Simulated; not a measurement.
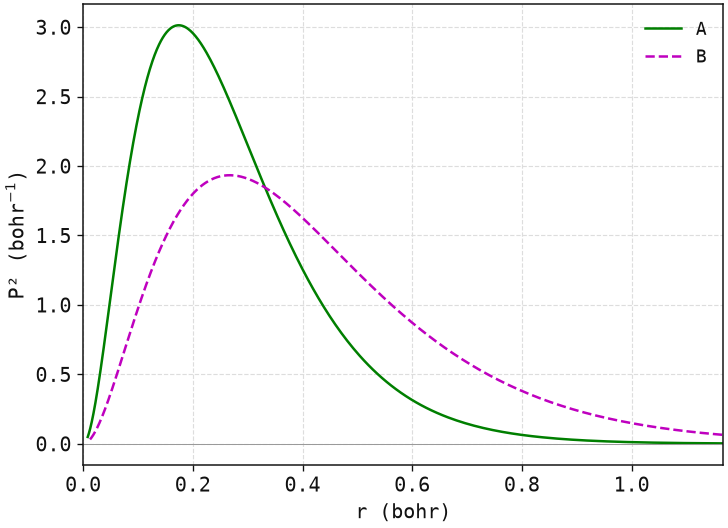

Two nuclei with the same 2 electrons, 1s2, were computed: Be²⁺; C⁴⁺. Computed with the in-house radial solver: scalar-relativistic Kohn-Sham, LB94 model potential, spin-polarised, spherical densities, finite nucleus.

The plot shows P² of the 1s down orbital in both runs (large components where relativistic).

> Assign A and B.

A is C⁴⁺ (⟨r⟩ = 0.268 bohr, eigenvalue −382.1 eV); B is Be²⁺ (⟨r⟩ = 0.417 bohr, eigenvalue −148.3 eV). The larger nuclear charge pulls the orbital in.

Of two timed runs behind this, the shorter took 0.32 s of wall time and the longer 0.33 s, on one thread (processor not recorded).
